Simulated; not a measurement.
# Simulated STM of Co monolayer on Ir(100), started ferromagnetic

What would an STM show on Co monolayer on Ir(100), started ferromagnetic at several biases?

Calculated with an electronic-structure code; plane-wave DFT, PBE, built-in PAW, in the first sound run; inputs show where later runs differ.

## (1) The starting structure

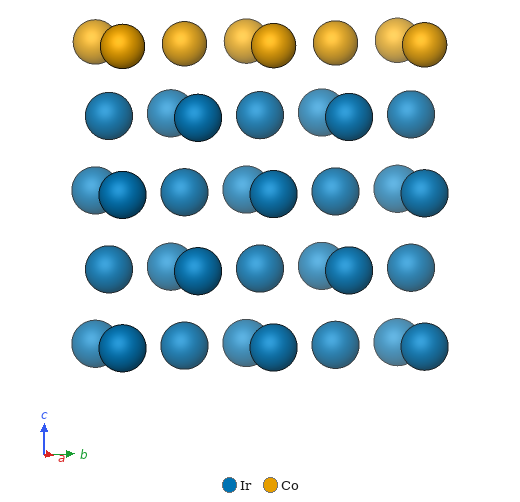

The cell as given, from the side, with the c axis up (iridium blue, cobalt orange). 1×2×1 cells are drawn. Some periodic images of atoms are drawn too.

The cell holds 10 atoms: 8 Ir and 2 Co. Cell: a = 3.840 Å, b = 3.840 Å, c = 24.557 Å, α = 90.0°, β = 90.0°, γ = 90.0°. Vacuum lies along c.

## (2) Relaxation

The structure is relaxed first, because levels and dipoles at a surface follow the positions of the outer atoms.

The input, input.yaml:

```yaml
crystal:
  lattice:
    - [3.84, 0.0, 0.0]
    - [0.0, 3.84, 0.0]
    - [0.0, 0.0, 24.5574468085]
  atoms:
    - { symbol: Ir, position: [0.0, 0.0, 0.3461271877] }
    - { symbol: Ir, position: [0.5, 0.5, 0.3461271877] }
    - { symbol: Ir, position: [0.0, 0.5, 0.4243112112] }
    - { symbol: Ir, position: [0.5, 0.0, 0.4243112112] }
    - { symbol: Ir, position: [0.0, 0.0, 0.5024952348] }
    - { symbol: Ir, position: [0.5, 0.5, 0.5024952348] }
    - { symbol: Ir, position: [0.0, 0.5, 0.5806792584] }
    - { symbol: Ir, position: [0.5, 0.0, 0.5806792584] }
    - { symbol: Co, position: [0.0, 0.0, 0.6538728123], spin: 3.0 }
    - { symbol: Co, position: [0.5, 0.5, 0.6538728123], spin: 3.0 }
magnetization:
  spin_polarized: true
kpoints:
  mp_grid: { grid: [7, 7, 1] }
hamiltonian:
  xc: pbe
scf:
  occupations: { method: fermi_dirac, width: 0.1 }
  convergence: { dr2_threshold: 1.0e-08 }
efield:
  axis: 3
  dipole_correction: true
  ramp_position: 0.97
  ramp_width: 0.06
relax:
  f_tol: 0.015
  max_steps: 90
  constraints: [{ sites: [0, 1, 2, 3] }]
output:
  write_potential: true
  write_density: true
  volumetric_format: npy
```

Started as:

```
$ dft run input.yaml --threads 4 --pin off --max-ram 6144MiB --backend cpu --events-out ev --progress --plain --runs-dir out
```

Numbers of over 12 decimals in the logs are rounded to 6 here.

What it wrote:

```text
Engine: dft, x86_64-unknown-linux-gnu
Pseudopotentials: kind: paw
Pseudopotential: Ir, paw, valence charge 17, recommended cutoff 420 eV (normal), Ir.paw
Pseudopotential: Co, paw, valence charge 17, recommended cutoff 420 eV (normal), Co.paw
Functional definition: PBE
  parameter kappa = 0.804
  parameter beta = 0.066725
  exchange = pbe_x(kappa = kappa, mu = beta*pi^2/3)
  correlation = pbe_c(beta = beta)
Crystal: 10 atoms, lattice volume = 362.114 Å³
Basis set: ecut = 420 eV, 7099 PW (Γ), exchange–correlation on 54×54×360 points (8 copies of the dense FFT grid, shifted against one another)
Bands: 106, of which v1, the nominal top of the filled ones, is band 85 counted from 1 (84 counted from 0)
Symmetry: 16 space group operations
k-points: 10 of 49
Non-local potential: Ir, projectors of the file, l = 0: 3, l = 1: 2, l = 2: 2, l = 3: 1
Non-local potential: Co, projectors of the file, l = 0: 3, l = 1: 2, l = 2: 3, l = 3: 1
PAW form: soft (Blöchl's): semilocal exchange-correlation on the pseudo side does not see the compensation charge
PAW one-centre angular grid: Ir, 590 points (default); XC on 64 Gauss nodes
PAW one-centre angular grid: Co, 590 points (default); XC on 64 Gauss nodes
Initial density: superposition of atomic densities (neutral atoms: chi_scale 0, normalization atom)
Starting moments: Σ|m| = 6 μB on 2 of 10 sites
Initial wavefunctions: pseudopotential atomic-orbital guess
Functional: x = pbe(κ = 0.804, μ = 0.219515), c = pbe(β = 0.066725)
SCF iter   1: F=—  HF=-105729.865634 eV  |F-HF|=—  |Δ(HF+E_count)|=         —  Δρ=1.90e-2 (↑1.90e-2 ↓1.64e-2)  dr2=1.15e1  dr2_m=1.56e-1  M=5.621 μB ∫|m|=5.878 μB  β_m=1.00  ethr=3.10e-3  p=-0.000 e·Å  D=-1.19e-6 V/Å  ΔV_dip=0.00 eV  dr2_dipole=1.50e0  V_vac-E_F(+/−)=6.61/6.61 eV  ⟨swp⟩=7.8  Hψ=9312  notcnv=0  defer=28
Mixer restart at iter 1: flushing history
efield: sawtooth ramp at fractional position 0.9700 (set: `efield.ramp_position`, or a place that a band, a saddle search or an elastic batch's reference lends), width 0.0600; the density the first Hamiltonian is built on has a dipole p = -0.000 e·Å; the dipole correction subtracts the counter field D = -1.19e-6 V/Å, which shifts the + side's vacuum level by +0.00 eV against the − side's; the planar-averaged density in the ramp window peaks in size at 6.5e-6 e/Å³
preconditioner: auto → LDOS  [metal: Δε(μ)=0.013 eV  Ē_g=6.931 eV  σ=0.100 eV  W_gap=0.03  n_scr=90 (ndim 8)  ℏωp=18.5 eV  f_vac=0.551  D(μ)=12.17/eV (n_scr^D=106)]
spin=Collinear: LDOS preconditioning applied to the charge; magnetization (m = ρ↑ − ρ↓) channel mixes plain (no charge-response kernel on spin).
SCF iter   2: F=—  HF=-105729.115415 eV  |F-HF|=—  |Δ(HF+E_count)|=   7.50e-1  Δρ=1.27e-2 (↑1.27e-2 ↓8.96e-3)  dr2=4.03e0  dr2_m=4.68e-2  M=5.396 μB ∫|m|=5.856 μB  β_m=0.43  ethr=3.10e-3  p=0.032 e·Å  D=1.58e-2 V/Å  ΔV_dip=-0.39 eV  dr2_dipole=7.09e-1  V_vac-E_F(+/−)=5.83/6.22 eV  ⟨swp⟩=2.8  Hψ=3373  notcnv=0  defer=79
density mixer auto → msr1: a metal under ldos (density of states about μ 2.37 of a free-electron gas's, 90 screened modes)
SCF iter   3: F=—  HF=-105729.185922 eV  |F-HF|=—  |Δ(HF+E_count)|=   7.05e-2  Δρ=8.22e-3 (↑8.22e-3 ↓4.93e-3)  dr2=2.85e-1  dr2_m=1.13e-1  M=5.019 μB ∫|m|=5.676 μB  β_m=0.67  ethr=2.37e-3  p=0.081 e·Å  D=4.04e-2 V/Å  ΔV_dip=-0.99 eV  dr2_dipole=8.88e-2  V_vac-E_F(+/−)=4.81/5.80 eV  ⟨swp⟩=2.4  Hψ=2792  notcnv=0  defer=79
SCF iter   4: F=—  HF=-105729.559121 eV  |F-HF|=—  |Δ(HF+E_count)|=         —  Δρ=1.21e-2 (↑7.45e-3 ↓1.21e-2)  dr2=3.67e-1  dr2_m=3.11e-1  M=4.401 μB ∫|m|=5.039 μB  β_m=0.67  ethr=1.68e-4  p=0.093 e·Å  D=4.64e-2 V/Å  ΔV_dip=-1.14 eV  dr2_dipole=1.08e-1  V_vac-E_F(+/−)=4.47/5.61 eV  ⟨swp⟩=2.5  Hψ=3663  notcnv=0  defer=82
SCF iter   5: F=—  HF=-105729.554616 eV  |F-HF|=—  |Δ(HF+E_count)|=   4.50e-3  Δρ=4.55e-3 (↑3.78e-3 ↓4.55e-3)  dr2=3.35e-2  dr2_m=5.64e-2  M=4.396 μB ∫|m|=4.980 μB  β_m=0.83  ethr=1.68e-4  p=0.090 e·Å  D=4.48e-2 V/Å  ΔV_dip=-1.10 eV  dr2_dipole=1.13e-2  V_vac-E_F(+/−)=4.49/5.59 eV  ⟨swp⟩=2.4  Hψ=2935  notcnv=0  defer=73
SCF iter   6: F=—  HF=-105729.568451 eV  |F-HF|=—  |Δ(HF+E_count)|=   1.38e-2  Δρ=1.65e-3 (↑6.34e-4 ↓1.65e-3)  dr2=1.90e-2  dr2_m=2.65e-3  M=4.361 μB ∫|m|=4.909 μB  β_m=0.71  ethr=1.97e-5  p=0.087 e·Å  D=4.36e-2 V/Å  ΔV_dip=-1.07 eV  dr2_dipole=2.54e-3  V_vac-E_F(+/−)=4.46/5.53 eV  ⟨swp⟩=2.3  Hψ=3909  notcnv=0  defer=70
SCF iter   7: F=—  HF=-105729.566051 eV  |F-HF|=—  |Δ(HF+E_count)|=   2.40e-3  Δρ=5.15e-4 (↑5.15e-4 ↓2.87e-4)  dr2=3.41e-3  dr2_m=9.36e-5  M=4.353 μB ∫|m|=4.900 μB  β_m=0.63  ethr=1.11e-5  p=0.092 e·Å  D=4.62e-2 V/Å  ΔV_dip=-1.13 eV  dr2_dipole=6.68e-4  V_vac-E_F(+/−)=4.42/5.55 eV  ⟨swp⟩=2.6  Hψ=4088  notcnv=0  defer=70
SCF iter   8: F=—  HF=-105729.565748 eV  |F-HF|=—  |Δ(HF+E_count)|=   3.03e-4  Δρ=2.02e-4 (↑1.04e-4 ↓2.02e-4)  dr2=7.69e-4  dr2_m=2.30e-5  M=4.339 μB ∫|m|=4.885 μB  β_m=0.69  ethr=2.01e-6  p=0.094 e·Å  D=4.71e-2 V/Å  ΔV_dip=-1.16 eV  dr2_dipole=1.21e-4  V_vac-E_F(+/−)=4.39/5.55 eV  ⟨swp⟩=2.5  Hψ=3551  notcnv=0  defer=70
SCF iter   9: F=—  HF=-105729.565764 eV  |F-HF|=—  |Δ(HF+E_count)|=   1.69e-5  Δρ=9.84e-5 (↑8.31e-5 ↓9.84e-5)  dr2=1.14e-4  dr2_m=1.40e-5  M=4.333 μB ∫|m|=4.878 μB  β_m=0.76  ethr=4.52e-7  p=0.095 e·Å  D=4.75e-2 V/Å  ΔV_dip=-1.17 eV  dr2_dipole=2.99e-5  V_vac-E_F(+/−)=4.38/5.55 eV  ⟨swp⟩=2.1  Hψ=2860  notcnv=0  defer=70
SCF iter  10: F=—  HF=-105729.565824 eV  |F-HF|=—  |Δ(HF+E_count)|=   5.94e-5  Δρ=5.91e-5 (↑2.24e-5 ↓5.91e-5)  dr2=3.77e-5  dr2_m=3.40e-6  M=4.334 μB ∫|m|=4.878 μB  β_m=0.77  ethr=6.70e-8  p=0.095 e·Å  D=4.74e-2 V/Å  ΔV_dip=-1.16 eV  dr2_dipole=5.93e-6  V_vac-E_F(+/−)=4.38/5.55 eV  ⟨swp⟩=2.5  Hψ=3491  notcnv=0  defer=70
SCF iter  11: F=—  HF=-105729.565828 eV  |F-HF|=—  |Δ(HF+E_count)|=   4.43e-6  Δρ=3.63e-5 (↑2.37e-5 ↓3.63e-5)  dr2=7.53e-6  dr2_m=8.10e-7  M=4.332 μB ∫|m|=4.876 μB  β_m=0.72  ethr=2.22e-8  p=0.095 e·Å  D=4.75e-2 V/Å  ΔV_dip=-1.17 eV  dr2_dipole=1.73e-7  V_vac-E_F(+/−)=4.38/5.54 eV  ⟨swp⟩=2.5  Hψ=3531  notcnv=0  defer=70
SCF iter  12: F=—  HF=-105729.565829 eV  |F-HF|=—  |Δ(HF+E_count)|=   1.01e-6  Δρ=1.88e-5 (↑4.84e-6 ↓1.88e-5)  dr2=6.60e-7  dr2_m=3.22e-7  M=4.332 μB ∫|m|=4.875 μB  β_m=0.86  ethr=4.43e-9  p=0.095 e·Å  D=4.75e-2 V/Å  ΔV_dip=-1.17 eV  dr2_dipole=3.72e-10  V_vac-E_F(+/−)=4.38/5.54 eV  ⟨swp⟩=2.6  Hψ=4284  notcnv=0  defer=70
[...]
preconditioner: auto → LDOS  [metal: Δε(μ)=0.017 eV  Ē_g=6.497 eV  σ=0.100 eV  W_gap=0.04  n_scr=60 (ndim 8)  ℏωp=18.5 eV  f_vac=0.560  D(μ)=13.94/eV (n_scr^D=124)]
spin=Collinear: LDOS preconditioning applied to the charge; magnetization (m = ρ↑ − ρ↓) channel mixes plain (no charge-response kernel on spin).
SCF iter   2: F=—  HF=-105729.702655 eV  |F-HF|=—  |Δ(HF+E_count)|=   1.01e-3  Δρ=4.16e-5 (↑4.16e-5 ↓3.75e-5)  dr2=2.48e-5  dr2_m=2.12e-7  M=4.096 μB ∫|m|=4.681 μB  β_m=0.37  ethr=5.12e-8  p=0.096 e·Å  D=4.78e-2 V/Å  ΔV_dip=-1.17 eV  dr2_dipole=8.65e-7  V_vac-E_F(+/−)=4.38/5.55 eV  ⟨swp⟩=2.0  Hψ=3325  notcnv=0  defer=73
density mixer auto → msr1: a metal under ldos (density of states about μ 2.52 of a free-electron gas's, 90 screened modes)
SCF iter   3: F=—  HF=-105729.702653 eV  |F-HF|=—  |Δ(HF+E_count)|=   1.55e-6  Δρ=2.01e-5 (↑2.01e-5 ↓1.92e-5)  dr2=4.89e-6  dr2_m=1.67e-7  M=4.096 μB ∫|m|=4.681 μB  β_m=0.52  ethr=1.46e-8  p=0.096 e·Å  D=4.77e-2 V/Å  ΔV_dip=-1.17 eV  dr2_dipole=3.30e-9  V_vac-E_F(+/−)=4.38/5.55 eV  ⟨swp⟩=1.5  Hψ=2241  notcnv=0  defer=73
SCF iter   4: F=—  HF=-105729.702653 eV  |F-HF|=—  |Δ(HF+E_count)|=   4.55e-7  Δρ=8.61e-6 (↑7.43e-6 ↓8.61e-6)  dr2=5.83e-7  dr2_m=1.68e-7  M=4.095 μB ∫|m|=4.680 μB  β_m=0.66  ethr=2.88e-9  p=0.096 e·Å  D=4.77e-2 V/Å  ΔV_dip=-1.17 eV  dr2_dipole=1.19e-7  V_vac-E_F(+/−)=4.38/5.55 eV  ⟨swp⟩=2.1  Hψ=2981  notcnv=0  defer=73
SCF iter   5: F=—  HF=-105729.702654 eV  |F-HF|=—  |Δ(HF+E_count)|=   3.72e-7  Δρ=3.71e-6 (↑3.71e-6 ↓3.52e-6)  dr2=1.36e-7  dr2_m=3.43e-8  M=4.095 μB ∫|m|=4.680 μB  β_m=0.71  ethr=3.43e-10  p=0.095 e·Å  D=4.77e-2 V/Å  ΔV_dip=-1.17 eV  dr2_dipole=1.79e-8  V_vac-E_F(+/−)=4.38/5.55 eV  ⟨swp⟩=2.6  Hψ=3530  notcnv=0  defer=73
SCF iter   6: F=—  HF=-105729.702654 eV  |F-HF|=—  |Δ(HF+E_count)|=   3.90e-9  Δρ=2.06e-6 (↑2.06e-6 ↓9.03e-7)  dr2=2.07e-8  dr2_m=3.27e-9  M=4.095 μB ∫|m|=4.680 μB  β_m=0.66  ethr=7.98e-11  p=0.095 e·Å  D=4.77e-2 V/Å  ΔV_dip=-1.17 eV  dr2_dipole=5.34e-11  V_vac-E_F(+/−)=4.38/5.55 eV  ⟨swp⟩=2.5  Hψ=3298  notcnv=0  defer=73
SCF iter   7: F=—  HF=-105729.702654 eV  |F-HF|=—  |Δ(HF+E_count)|=   1.24e-8  Δρ=5.16e-7 (↑4.68e-7 ↓5.16e-7)  dr2=7.23e-9  dr2_m=2.78e-10  M=4.095 μB ∫|m|=4.680 μB  β_m=0.64  ethr=1.22e-11  p=0.095 e·Å  D=4.77e-2 V/Å  ΔV_dip=-1.17 eV  dr2_dipole=2.54e-9  V_vac-E_F(+/−)=4.38/5.55 eV  ⟨swp⟩=2.0  Hψ=3064  notcnv=0  defer=73
SCF iter   8: F=—  HF=-105729.702654 eV  |F-HF|=—  |Δ(HF+E_count)|=   2.94e-9  Δρ=1.46e-6 (↑4.56e-7 ↓1.46e-6)  dr2=3.86e-8  dr2_m=9.93e-10  M=4.095 μB ∫|m|=4.680 μB  β_m=0.82  ethr=4.25e-12  p=0.095 e·Å  D=4.77e-2 V/Å  ΔV_dip=-1.17 eV  dr2_dipole=1.37e-8  V_vac-E_F(+/−)=4.38/5.55 eV  ⟨swp⟩=1.7  Hψ=2403  notcnv=0  defer=73
SCF iter   9: F=-105729.702654 eV  HF=-105729.702654 eV  |F-HF|=2.91e-11  |Δ(HF+E_count)|=   1.56e-9  Δρ=1.60e-7 (↑7.97e-8 ↓1.60e-7)  dr2=2.13e-10  dr2_m=2.86e-11  M=4.095 μB ∫|m|=4.680 μB  ethr=4.25e-12  p=0.095 e·Å  D=4.77e-2 V/Å  ΔV_dip=-1.17 eV  dr2_dipole=3.74e-11  V_vac-E_F(+/−)=4.38/5.55 eV  ⟨swp⟩=7.1  Hψ=12635  notcnv=0
SCF 5 converged in 9 iterations: F = -105729.702654 eV  dr2 = 2.13e-10
relax step   5: F+E_penalty+E_count = -105729.70265387 eV  Δ(F+E_penalty+E_count) = -1.488e-4 eV  max|allowed force component| = 3.671e-3 eV/Å  Δτ_max = 0.0023 Å  (9 SCF iters, accepted)
NSCF: frozen V_eff on 10 k-points
the band table was solved once a step of the walk had ended and its energy, with any forces and stress, was formed, with the checks that follow a solve (10449 applications of the Hamiltonian). They found nothing against the state; the energy, forces and stress were not computed again (output.eigenvalues in the input reference)
WARN: The output density's exchange-correlation potential varies sharply where the density is thin. Do not read a vacuum level from v_tot or v_xc, or from such a field of the output density. On a cell that repeats whose density bears no net charge and no dipole along the vacuum's axis use v_es (v_loc + v_h of the components); under efield.dipole_correction with no amplitude use v_es + v_field, which holds any externa [...]
SCF converged after 9 iterations
Magnetization: 4.0951 μB (87.0475 up, 82.9525 down)
Absolute magnetization: 4.6830 μB (∫|ρ↑−ρ↓|, with the PAW one-centre terms)
Spin contamination: 0.6117 ħ² per cell (⟨S²⟩ above its minimum at these occupations)
Per-site moments (μB) at R_I (Å): [(0.043873, 1.120057), (0.043873, 1.120057), (0.00419024, 1.120057), (0.00419024, 1.120057), (-0.081082, 1.120057), (-0.081082, 1.120057), (0.260673, 1.045229), (0.260673, 1.045229), (1.800833, 1.045229), (1.800833, 1.045229)]
Free energy (F): -105729.702654 eV
Harris-Foulkes:  -105729.702654 eV  (|F-HF|=2.91e-11)
Internal energy: -105729.247117 eV  (E = F + TS)
E sigma→0 (E₀):  -105729.474886 eV
Entropy (-TS):   -0.455536 eV (-45.554 meV/atom)
Fermi energy:    6.084912 eV
Dipole field:    D = 0.047720 V/Å  (p = 0.095495 e·Å, saw-weighted, corrected)
Work function:   Φ+ = 4.3763 eV   Φ− = 5.5481 eV
Levels:          The Fermi level and band energies are counted from a zero that moves with the ramp; work functions are not
--- Per-component energies (eV) ---
  E_band       = -4203.105978
  E_kinetic    = 5873.938636
  E_local      = -293567.080680  (includes V_loc(G=0)·N_el)
  E_nonlocal   = 1502.207336
  E_hartree    = 143813.280198
  E_xc         = -2451.285822
  E_vxc        = -2796.760001  (∫ρ·V_xc dr)
  E_paw        = -76823.176281  (= ΣΔE_a)
  E_vpaw       = -2841.623252  (= ΣTr[D̂ρ^β])
  E_aug_tail   = 0.000624  (compensation charges beyond the density's cutoff)
  E_efield     = 0.002279  (sawtooth field / dipole correction)
  E_vefield    = -0.349170  (∫n·V_field dr)
  E_ewald      = 115922.866594
  E_smearing   = -0.455536  (= −TS)
  E_closure    = -0.000000  (closes the sum)
  Σ components = -105729.702654   (vs F -105729.702654, Δ=0.00e0)
--- Forces (eV/Å), atoms counted from 1 ---
  atom   1  Ir     0.00000000    -0.00000000     0.64958242
  atom   2  Ir     0.00000000    -0.00000000     0.64958242
  atom   3  Ir    -0.00000000     0.00000000    -0.64766670
  atom   4  Ir    -0.00000000     0.00000000    -0.64766670
  atom   5  Ir    -0.00000000     0.00000000    -0.00367058
  atom   6  Ir    -0.00000000     0.00000000    -0.00367058
  atom   7  Ir     0.00000000    -0.00000000     0.00220345
  atom   8  Ir     0.00000000    -0.00000000     0.00220345
  atom   9  Co    -0.00000000    -0.00000000    -0.00044853
  atom  10  Co    -0.00000000    -0.00000000    -0.00044853
  max |Σ_I F_I| component: 1.05e-7 eV/Å
--- Band table (eV; the first three rows and the last of 20) ---
  k-point 0 ↑: bands = [... 81 lower, 5.9483, 6.0312, 6.0312, 6.5371, 6.5448, 6.6000, 6.7458, 7.0641, ... 17 higher]
  k-point 1 ↑: bands = [... 81 lower, 5.8184, 5.8557, 6.0046, 6.3278, 6.3311, 6.4671, 6.5029, 6.5307, ... 17 higher]
  k-point 2 ↑: bands = [... 81 lower, 5.3582, 5.5641, 5.6403, 5.7464, 5.7888, 5.8922, 5.9773, 6.0957, ... 17 higher]
  k-point 9 ↓: bands = [... 81 lower, 5.6649, 6.2272, 6.3411, 6.5521, 6.6267, 6.6998, 6.7121, 6.8804, ... 17 higher]
--- Relaxed structure (5 steps of the walk, 5 accepted, 0 SCFs on fresh bases) ---
  F+E_penalty+E_count = -105729.70265387 eV   max|allowed force component| = 3.671e-3 eV/Å
  atoms:
    - { symbol: Ir, position: [0.0, 0.0, 0.346127] }
    - { symbol: Ir, position: [0.5, 0.5, 0.346127] }
    - { symbol: Ir, position: [0.0, 0.5, 0.424311] }
    - { symbol: Ir, position: [0.5, 0.0, 0.424311] }
    - { symbol: Ir, position: [1.1204603760016038e-18, 0, 0.503397] }
    - { symbol: Ir, position: [0.5, 0.5, 0.503397] }
    - { symbol: Ir, position: [3.945212251329751e-18, 0.5, 0.583854] }
    - { symbol: Ir, position: [0.5, 0, 0.583854] }
    - { symbol: Co, position: [-3.3359323999937053e-18, 0, 0.651188] }
    - { symbol: Co, position: [0.5, 0.5, 0.651188] }
```

It took 94 s on 4 threads of Intel Xeon Platinum 8488C (Sapphire Rapids), shared host; peak memory 1.4 GiB; 6 min of CPU time.

The steps of the relaxation:

| step | energy less that of the first step (eV) | largest force component (eV/Å) |
| --- | --- | --- |
| 1 | 0.0000 | 1.0593 |
| 2 | -0.0901 | 0.2651 |
| 3 | -0.1325 | 0.1636 |
| 4 | -0.1367 | 0.0441 |
| 5 | -0.1368 | 0.0037 |

The run keeps the 16 symmetry operations that it works with, so distortions that break them were not tested.

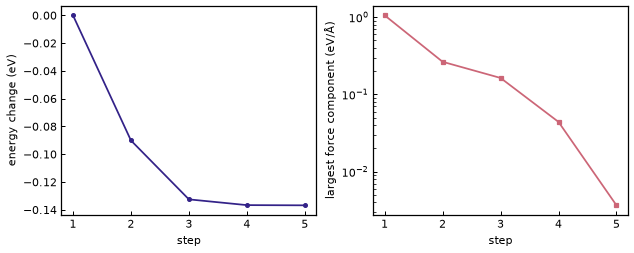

Energy and largest force along the relaxation.

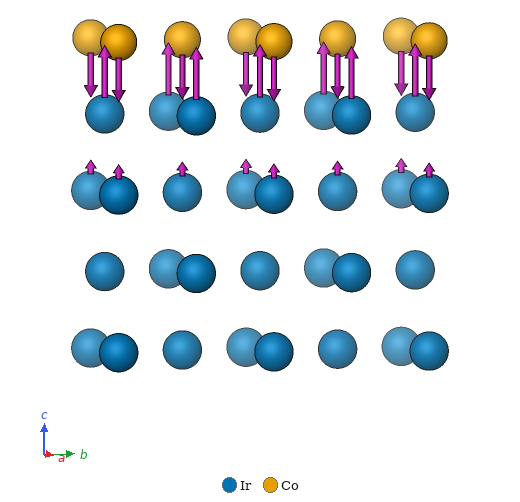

Displacements in the relaxation, exaggerated; the longest in the cell stands for 0.08 Å. 1×2×1 cells are drawn. Some periodic images of atoms are drawn too.

The atoms that moved most (Å):

| atom | dx | dy | dz | length |
| --- | --- | --- | --- | --- |
| Ir7 | 0.000 | 0.000 | 0.078 | 0.078 |
| Ir8 | 0.000 | 0.000 | 0.078 | 0.078 |
| Co10 | 0.000 | 0.000 | -0.066 | 0.066 |
| Co9 | 0.000 | 0.000 | -0.066 | 0.066 |
| Ir5 | 0.000 | 0.000 | 0.022 | 0.022 |
| Ir6 | 0.000 | 0.000 | 0.022 | 0.022 |

This step gave:

- energy at zero smearing: -105729.4749 eV
- total moment: 4.095 μB
- work function, upper face: 4.376 eV
- work function, lower face: 5.548 eV
- dipole along the normal: 0.09550 e·Å
- step between the vacuum levels: -1.172 eV

Site moment by atom:

| atom | site moment (μB) |
| --- | --- |
| Ir1 | 0.04 |
| Ir2 | 0.04 |
| Ir3 | 0.00 |
| Ir4 | 0.00 |
| Ir5 | -0.08 |
| Ir6 | -0.08 |
| Ir7 | 0.26 |
| Ir8 | 0.26 |
| Co9 | 1.80 |
| Co10 | 1.80 |

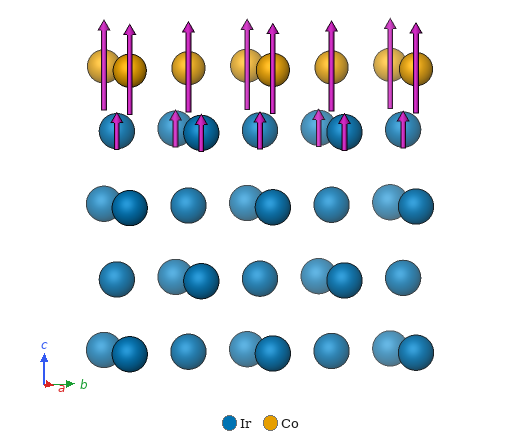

Site moment as arrows, the longest 1.80 μB. Up and down stand for the sign. Arrows give size and sign along the axis of quantisation, drawn up and down the page. Each arrow also spans its atom, so small moments look longer than they are. 1×2×1 cells are drawn. Some periodic images of atoms are drawn too.

The relaxation took 5 steps and lowered the energy by 0.14 eV; the largest force on the free atoms ends at 0.0037 eV/Å.

The work function of the upper face is 4.38 eV.

(Continued in part 2 of 3.)

[Logs are printed without paths, hosts, clocks, repeated set-up lines and the standing remarks that a program may print on its own settings, such as how far it seeks lower states.]

[Hosts, paths, dates, database ids (printed as entryN), source tags and the programs' standing remarks are cut or masked in the printed files.]
